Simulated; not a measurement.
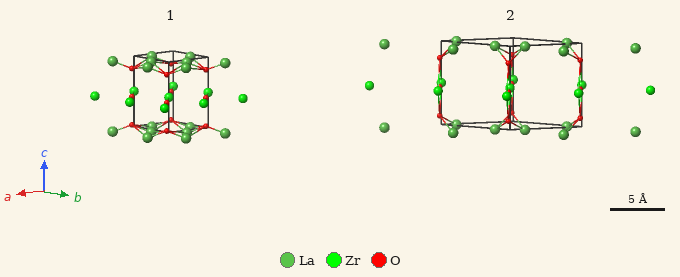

Two geometries of a crystal of La$_{2}$ZrO$_{3}$ (a generated structure, set up in Cmmm) (coarse preliminary run), drawn at one scale. One is the start of a relaxation, the other its converged end. The picture is a ball-and-stick view of the cell of the calculation, repeated 2 × 2 × 1 with one cell outlined, seen from a free direction.

Computed with DFT PBE, scalar-relativistic, plane waves, PAW. Settings: plane-wave cutoff 420 eV; k-point mesh 4 × 4 × 4; occupations gaussian; smearing width 0.1 eV; no spin polarisation; cell and atoms relaxed; force threshold 0.04 eV/Å; at most 70 steps.

> Which geometry has the lower energy?

Structure 2 is the relaxed one. After 35 accepted moves (42 points after the start) the energy has fallen by 2380 meV per atom. Largest force component: 15 eV/Å at the start, 0.028 eV/Å at the end. Pressure: 40.38 GPa at the start and 0.01 GPa at the end. The line search rejected the trial steps at points 9, 29, 37 of the run, counted from 0. At 4 points the geometry stayed and the basis and grid were re-selected for the new cell (energy shift of 220 meV per atom at most each time). The largest moves relative to the cell, 1.75 Å, are those of La atoms. By element the largest moves are La 1.75 Å, O 0.43 Å. Zr stays in place. Cell: a = b 4.261 → 6.839 Å (+60.5 %), c 6.718 → 7.972 Å (+18.7 %), γ 108.9° → 148.4°. Volume +69.1 %. Near-neighbour distances that change, for instance: La–O 1.923 → 5.319 Å, La–La 2.480 → 4.205 Å, O–O 1.335 → 2.444 Å, O–Zr 2.477 → 1.860 Å. Near contacts open: La–O (1.92 → 5.32 Å), O–O (1.33 → 2.44 Å). Among the angles between lasting bonds that change: La–O–La 154.8° → 124.7°, O–La–O 108.2° → 89.9°, La–O–La 108.2° → 89.9°. The space group stays Cmmm (No. 65). The run took 6.6 min on 1 thread of Arm Neoverse V1 (shared host), peak memory 0.53 GiB.
